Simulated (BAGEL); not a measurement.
# singlet CH2NOSi−: levels of theory compared

Wanted: a comparison of 5 runs (HF/6-31G*, B3LYP/6-31G*, B3LYP/6-311+G**, PBE0/6-311+G**, RI-MP2/6-311+G**) of singlet CH2NOSi−. 

The results are computed with BAGEL 1.2.2.

1 further run of the same task is left out (it didn't finish). Runs told in other sessions of the task aren't counted.

## Step 1: The system as given

CH2NOSi−: 6 atoms, total charge -1, spin state singlet. As SMILES of the parent species, `O=C=N[SiH2]`. The coordinates come from a PBE0-D4/def2-TZVP relaxation. This is one conformer, not always the lowest. That shape belongs to the parent species and isn't relaxed for this state.

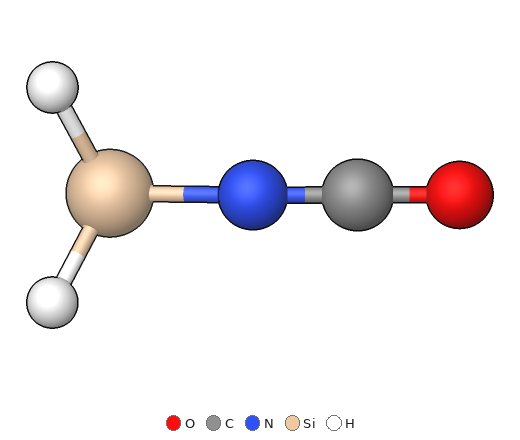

Viewed from a chosen angle; oxygen red, carbon grey, nitrogen blue, silicon light orange, hydrogen white.

## Step 2: The energy at HF/6-31G(d) (density fitting with qzvpp-jkfit, spherical functions) (run 1)

Contents of input.json:

```json
{ "bagel": [

{
  "title": "molecule",
  "basis": "6-31gs.json",
  "df_basis": "qzvpp-jkfit",
  "angstrom": true,
  "geometry": [
    { "atom": "O", "xyz": [       1.089700,      -2.025700,       1.610400 ] },
    { "atom": "C", "xyz": [       0.648500,      -1.177800,       0.945400 ] },
    { "atom": "N", "xyz": [       0.216300,      -0.284900,       0.279200 ] },
    { "atom": "Si", "xyz": [      -0.683300,       0.591600,      -0.875300 ] },
    { "atom": "H", "xyz": [       0.261300,       1.214200,      -1.839100 ] },
    { "atom": "H", "xyz": [      -1.490500,       1.618700,      -0.166800 ] }
  ]
},

{
  "title": "hf",
  "charge": -1
},

{
  "title": "print",
  "file": "orbitals.molden",
  "orbitals": true
}

]}
```

The basis set 6-31G* is read from a file made from the Basis Set Exchange's data (not shown).

The run is started by

```console
BAGEL_NUM_THREADS=1 BAGEL input.json > input.out
```

Output:

```text
* using 1 threads per process

  ===============================================================
  ===============================================================

  *** Geometry ***

  { "atom" : "O", "xyz" : [      2.059235,     -3.828018,      3.043215 ] },
  { "atom" : "C", "xyz" : [      1.225487,     -2.225719,      1.786547 ] },
  { "atom" : "N", "xyz" : [      0.408748,     -0.538383,      0.527612 ] },
  { "atom" : "Si", "xyz" : [     -1.291250,      1.117962,     -1.654077 ] },
  { "atom" : "H", "xyz" : [      0.493785,      2.294505,     -3.475395 ] },
  { "atom" : "H", "xyz" : [     -2.816637,      3.058900,     -0.315206 ] },

  Number of auxiliary basis functions:      393

  Since a DF basis is specified, we compute 2- and 3-index integrals:
    o Being stored without compression. Storage requirement is 0.013 GB

  Number of basis functions:       64
  Number of electrons      :       37

    * METHOD: MOLECULE                             0.14

  *** RHF ***

  === Nuclear Repulsion ===
   130.1383133111

      * DIIS with orbital gradients will be used.

  === RHF iteration (6-31gs.json) ===
      0       -457.06886534          0.02315450           0.03
      1       -457.19401647          0.01532787           0.03
      2       -457.24917061          0.00195200           0.03
      3       -457.25096040          0.00064457           0.03
      4       -457.25116161          0.00016264           0.03
      5       -457.25118360          0.00010273           0.03
      6       -457.25118954          0.00003770           0.03
      7       -457.25119155          0.00001128           0.03
      8       -457.25119169          0.00000648           0.03
      9       -457.25119172          0.00000285           0.03
     10       -457.25119173          0.00000108           0.03
     11       -457.25119173          0.00000055           0.03
     12       -457.25119173          0.00000030           0.03
     13       -457.25119173          0.00000012           0.03
     14       -457.25119173          0.00000005           0.03
     15       -457.25119173          0.00000002           0.03
     16       -457.25119173          0.00000001           0.03
     17       -457.25119173          0.00000001           0.03
    * SCF iteration converged.

    * Permanent dipole moment:
           (   -1.082492,     0.394338,    -1.228459) a.u.

    * METHOD: HF                                   0.64

    * METHOD: PRINT                                0.01

  ===============================================================
```

Run time: 0.95 s. Hardware: 1 thread of Arm Neoverse V1, shared host; peak memory 0.083 GiB.

## Step 3: The energy at B3LYP/6-31G(d) (density fitting with qzvpp-jkfit, spherical functions) (run 2)

Contents of input.json:

```json
{ "bagel": [

{
  "title": "molecule",
  "basis": "6-31gs.json",
  "df_basis": "qzvpp-jkfit",
  "angstrom": true,
  "geometry": [
    { "atom": "O", "xyz": [    1.089700,   -2.025700,    1.610400 ] },
    { "atom": "C", "xyz": [    0.648500,   -1.177800,    0.945400 ] },
    { "atom": "N", "xyz": [    0.216300,   -0.284900,    0.279200 ] },
    { "atom": "Si", "xyz": [   -0.683300,    0.591600,   -0.875300 ] },
    { "atom": "H", "xyz": [    0.261300,    1.214200,   -1.839100 ] },
    { "atom": "H", "xyz": [   -1.490500,    1.618700,   -0.166800 ] }
  ]
},
{
  "title": "ks",
  "xc_func": "b3lyp",
  "charge": -1
},
{
  "title": "print",
  "file": "orbitals.molden",
  "orbitals": true
}

]}
```

The basis set 6-31G* is read from a file made from the Basis Set Exchange's data (not shown).

The run is started by

```console
BAGEL_NUM_THREADS=1 BAGEL input.json > input.out
```

Output:

```text
* using 1 threads per process

  ===============================================================
  ===============================================================

  *** Geometry ***

  { "atom" : "O", "xyz" : [      2.059235,     -3.828018,      3.043215 ] },
  { "atom" : "C", "xyz" : [      1.225487,     -2.225719,      1.786547 ] },
  { "atom" : "N", "xyz" : [      0.408748,     -0.538383,      0.527612 ] },
  { "atom" : "Si", "xyz" : [     -1.291250,      1.117962,     -1.654077 ] },
  { "atom" : "H", "xyz" : [      0.493785,      2.294505,     -3.475395 ] },
  { "atom" : "H", "xyz" : [     -2.816637,      3.058900,     -0.315206 ] },

  Number of auxiliary basis functions:      393

  Since a DF basis is specified, we compute 2- and 3-index integrals:
    o Being stored without compression. Storage requirement is 0.013 GB

  Number of basis functions:       64
  Number of electrons      :       37

    * METHOD: MOLECULE                             0.14

  *** Kohn-Sham DFT ***

    * Removing 8769 points whose weight is below 1.00e-10
    * Grid points: 80667

  === Nuclear Repulsion ===
   130.1383133111

       - DIIS with orbital gradients will be used.

  === KS iteration (b3lyp / 6-31gs.json) ===
      0       -431.10990389          0.14902883           0.20
      1       -407.37891621          0.13047852           0.19
      2       -343.66418687          0.22335620           0.19
      3       -441.76589525          0.12728252           0.19
      4       -444.76061629          0.12375886           0.19
      5       -444.17176163          0.12517567           0.19
      6       -444.19458232          0.12490360           0.19
      7       -397.14668835          0.17243673           0.19
      8       -456.02649903          0.07773523           0.19
      9       -458.50143699          0.03200045           0.19
     10       -458.40402594          0.03265232           0.19
     11       -458.72857554          0.01336631           0.19
     12       -458.77522396          0.00566081           0.19
     13       -458.78394584          0.00087044           0.19
     14       -458.78415081          0.00012453           0.19
     15       -458.78415812          0.00005374           0.20
     16       -458.78415948          0.00000693           0.20
     17       -458.78415950          0.00000332           0.19
     18       -458.78415950          0.00000506           0.20
     19       -458.78415951          0.00000122           0.20
     20       -458.78415951          0.00000030           0.20
     21       -458.78415951          0.00000015           0.20
     22       -458.78415951          0.00000003           0.19
     23       -458.78415951          0.00000001           0.20
     24       -458.78415951          0.00000000           0.20
    * SCF iteration converged.

    * Permanent dipole moment:
           (   -0.957491,     0.393020,    -1.097265) a.u.

    * METHOD: KS                                   5.16

    * METHOD: PRINT                                0.01

  ===============================================================
```

Run time: 5.7 s. Hardware: 1 thread of Arm Neoverse V1, shared host; peak memory 0.27 GiB.

## Step 4: A single-point energy at B3LYP/6-311+G(d,p) (density fitting with qzvpp-jkfit) (run 3)

Contents of job.json:

```json
{ "bagel" : [

{
  "title" : "molecule",
  "basis" : "6-311+gss.json",
  "df_basis" : "qzvpp-jkfit",
  "angstrom" : "true",
  "geometry" : [
    { "atom" : "O", "xyz" : [       1.089700,      -2.025700,       1.610400 ] },
    { "atom" : "C", "xyz" : [       0.648500,      -1.177800,       0.945400 ] },
    { "atom" : "N", "xyz" : [       0.216300,      -0.284900,       0.279200 ] },
    { "atom" : "Si", "xyz" : [      -0.683300,       0.591600,      -0.875300 ] },
    { "atom" : "H", "xyz" : [       0.261300,       1.214200,      -1.839100 ] },
    { "atom" : "H", "xyz" : [      -1.490500,       1.618700,      -0.166800 ] }
  ]
},

{ "title" : "ks", "xc_func" : "b3lyp", "charge" : -1 },

{ "title" : "print", "file" : "orbitals.molden", "orbitals" : "true" }

]}
```

The basis set 6-311+G** is read from a file made from the Basis Set Exchange's data (not shown).

The run is started by

```console
BAGEL_NUM_THREADS=1 BAGEL job.json > job.out
```

Output:

```text
* using 1 threads per process

  ===============================================================
  ===============================================================

  *** Geometry ***

  { "atom" : "O", "xyz" : [      2.059235,     -3.828018,      3.043215 ] },
  { "atom" : "C", "xyz" : [      1.225487,     -2.225719,      1.786547 ] },
  { "atom" : "N", "xyz" : [      0.408748,     -0.538383,      0.527612 ] },
  { "atom" : "Si", "xyz" : [     -1.291250,      1.117962,     -1.654077 ] },
  { "atom" : "H", "xyz" : [      0.493785,      2.294505,     -3.475395 ] },
  { "atom" : "H", "xyz" : [     -2.816637,      3.058900,     -0.315206 ] },

  Number of auxiliary basis functions:      393

  Since a DF basis is specified, we compute 2- and 3-index integrals:
    o Being stored without compression. Storage requirement is 0.037 GB

  Number of basis functions:      108
  Number of electrons      :       37

    * METHOD: MOLECULE                             0.18

  *** Kohn-Sham DFT ***

    * Removing 8769 points whose weight is below 1.00e-10
    * Grid points: 80667

  === Nuclear Repulsion ===
   130.1383133111

       - DIIS with orbital gradients will be used.

  === KS iteration (b3lyp / 6-311+gss.json) ===
      0       -371.27295377          0.30861801           0.34
      1       -333.03942836          0.16449979           0.33
      2       -338.09554660          0.24201906           0.32
      3       -420.13619722          0.18459033           0.32
      4       -448.93725608          0.14204356           0.33
      5       -430.20622814          0.15678876           0.32
      6       -432.05832262          0.15384359           0.32
      7       -408.48437279          0.25529272           0.32
      8       -457.45670233          0.04676635           0.32
      9       -457.84498792          0.05035948           0.33
     10       -458.55124948          0.02958579           0.33
     11       -458.84037065          0.01139348           0.32
     12       -458.87480864          0.00566042           0.32
     13       -458.88703133          0.00074029           0.32
     14       -458.88722983          0.00028731           0.32
     15       -458.88725269          0.00008550           0.33
     16       -458.88725549          0.00002003           0.32
     17       -458.88725570          0.00000659           0.32
     18       -458.88725570          0.00000752           0.33
     19       -458.88725572          0.00000074           0.33
     20       -458.88725572          0.00000026           0.32
     21       -458.88725572          0.00000009           0.33
     22       -458.88725572          0.00000005           0.32
     23       -458.88725572          0.00000003           0.32
     24       -458.88725572          0.00000001           0.32
    * SCF iteration converged.

    * Permanent dipole moment:
           (   -1.025734,     0.455828,    -1.183910) a.u.

    * METHOD: KS                                   8.54

    * METHOD: PRINT                                0.03

  ===============================================================
```

It took 9 s on 1 thread of Arm Neoverse V1, shared host; peak memory 0.41 GiB.

Run 4 isn't shown in full; the table further down has it.

## Step 5: A single-point energy at RI-MP2/6-311+G(d,p) (density fitting with qzvpp-jkfit) (run 5)

Contents of mp2.json:

```json
{ "bagel" : [

{
  "title" : "molecule",
  "basis" : "6-311+gss.json",
  "df_basis" : "qzvpp-jkfit",
  "angstrom" : true,
  "geometry" : [
    { "atom" : "O", "xyz" : [    1.089700,   -2.025700,    1.610400 ] },
    { "atom" : "C", "xyz" : [    0.648500,   -1.177800,    0.945400 ] },
    { "atom" : "N", "xyz" : [    0.216300,   -0.284900,    0.279200 ] },
    { "atom" : "Si", "xyz" : [   -0.683300,    0.591600,   -0.875300 ] },
    { "atom" : "H", "xyz" : [    0.261300,    1.214200,   -1.839100 ] },
    { "atom" : "H", "xyz" : [   -1.490500,    1.618700,   -0.166800 ] }
  ]
},
{ "title" : "hf", "charge" : -1 },
{ "title" : "mp2", "charge" : -1, "ncore" : 8 }

]}
```

The basis set 6-311+G** is read from a file made from the Basis Set Exchange's data (not shown).

The run is started by

```console
BAGEL_NUM_THREADS=1 BAGEL mp2.json > mp2.out
```

Output:

```text
* using 1 threads per process

  ===============================================================
  ===============================================================

  *** Geometry ***

  { "atom" : "O", "xyz" : [      2.059235,     -3.828018,      3.043215 ] },
  { "atom" : "C", "xyz" : [      1.225487,     -2.225719,      1.786547 ] },
  { "atom" : "N", "xyz" : [      0.408748,     -0.538383,      0.527612 ] },
  { "atom" : "Si", "xyz" : [     -1.291250,      1.117962,     -1.654077 ] },
  { "atom" : "H", "xyz" : [      0.493785,      2.294505,     -3.475395 ] },
  { "atom" : "H", "xyz" : [     -2.816637,      3.058900,     -0.315206 ] },

  Number of auxiliary basis functions:      393

  Since a DF basis is specified, we compute 2- and 3-index integrals:
    o Being stored without compression. Storage requirement is 0.037 GB

  Number of basis functions:      108
  Number of electrons      :       37

    * METHOD: MOLECULE                             0.18

  *** RHF ***

  === Nuclear Repulsion ===
   130.1383133111

      * DIIS with orbital gradients will be used.

  === RHF iteration (6-311+gss.json) ===
      0       -456.97267199          0.02765590           0.06
      1       -457.22155668          0.01836559           0.06
      2       -457.33069324          0.00235622           0.06
      3       -457.33470467          0.00129941           0.06
      4       -457.33565895          0.00032365           0.06
      5       -457.33581175          0.00017993           0.06
      6       -457.33586315          0.00008041           0.06
      7       -457.33588364          0.00002386           0.06
      8       -457.33588490          0.00001065           0.06
      9       -457.33588511          0.00000467           0.06
     10       -457.33588513          0.00000239           0.06
     11       -457.33588514          0.00000101           0.06
     12       -457.33588514          0.00000044           0.06
     13       -457.33588514          0.00000020           0.06
     14       -457.33588514          0.00000006           0.06
     15       -457.33588514          0.00000003           0.06
     16       -457.33588514          0.00000001           0.06
     17       -457.33588514          0.00000001           0.06
    * SCF iteration converged.

    * Permanent dipole moment:
           (   -1.251053,     0.380225,    -1.401517) a.u.

    * METHOD: HF                                   1.21

  *** RHF ***

  === Nuclear Repulsion ===
   130.1383133111

      * DIIS with orbital gradients will be used.

  === RHF iteration (6-311+gss.json) ===
      0       -457.33588514          0.00000001           0.05
    * SCF iteration converged.

    * Permanent dipole moment:
           (   -1.251053,     0.380226,    -1.401517) a.u.

  === DF-MP2 calculation ===

    * freezing 8 orbitals
    * 3-index integral transformation done
    * assembly done

      MP2 correlation energy:   -0.5972249585      0.04

      MP2 total energy:       -457.9331101000

    * METHOD: MP2                                  0.17

  ===============================================================
```

Wall time 1.7 s (1 thread of Arm Neoverse V1, shared host); peak memory 0.12 GiB.

## Step 6: Overview of the runs

| run | level | frozen core orbitals | energy (Eh) | HOMO energy (eV) | LUMO energy (eV) | HOMO–LUMO gap (eV) | wall time |
| --- | --- | --- | --- | --- | --- | --- | --- |
| 1 | HF/6-31G* (density fitting with qzvpp-jkfit, spherical functions) | – | -457.251192 | -0.67 | 9.25 | 9.92 | 0.95 s |
| 2 | B3LYP/6-31G* (density fitting with qzvpp-jkfit, spherical functions) | – | -458.784160 | 1.48 | 6.08 | 4.60 | 5.7 s |
| 3 | B3LYP/6-311+G** (density fitting with qzvpp-jkfit) | – | -458.887256 | 0.71 | 3.42 | 2.70 | 9 s |
| 4 | PBE0/6-311+G** (density fitting with qzvpp-jkfit) | – | -458.547977 | 0.59 | 3.65 | 3.06 | 9.6 s |
| 5 | RI-MP2/6-311+G** (density fitting with qzvpp-jkfit) | 8 | -457.933110 | – | – | – | 1.7 s |

## Step 7: Results

| quantity | value |
| --- | --- |
| run 5: total energy | -457.93311 Eh |
| run 5: correlation energy (8 core orbitals frozen) | -597.2 mEh |

What this shows: Over runs 1, 2, 3, 4 the HOMO–LUMO gap runs from 2.70 eV (B3LYP/6-311+G**) to 9.92 eV (HF/6-31G*). The two ends differ in method and basis. The empty levels of an anion lie above zero and hang on the basis. Totals of different functionals can't be ranked against each other. In runs 2, 3, 4 the HOMO lies above zero, from self-interaction, a short basis or an electron that isn't bound. All runs together took 27 s, the longest 9.6 s.
